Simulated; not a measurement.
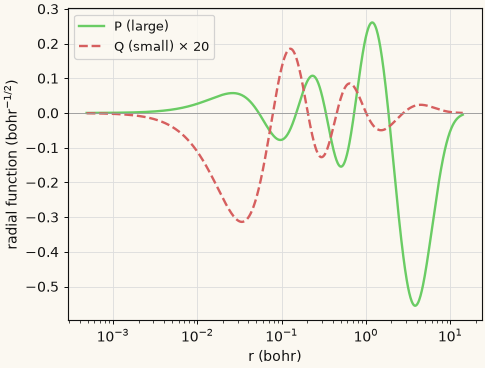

The rutherfordium ion Rf⁺ in the configuration [Rn] 5f14 6d1 7s1 7p1 (open shells shared over both j by 2j + 1). Level of theory: Dirac Kohn-Sham, PBE, spin-unpolarised, spherical densities, finite nucleus. Computed with the in-house radial solver.

```
Z 104
configuration [Rn] 5f14 6d1 7s1 7p1
relativity Dirac
functional pbe,pbe
spin unpolarised
j_filling average
nucleus finite rms 5.9532 fm
c 137.035999084
```

The plot shows the large and small radial components of the 7p3/2 spinor.

**Read the plot.**

The spinor has κ = −2: the large component has l = 1 and 5 radial nodes (r = 0.0534, 0.149, 0.333, 0.722 and 1.84 bohr), the small one has l = 2. The small component carries 0.0032 % of the norm; ⟨r⟩ = 4.36 bohr and the eigenvalue is −6.76 eV.

The run behind this took 0.31 s (wall time) on one thread (processor not recorded).
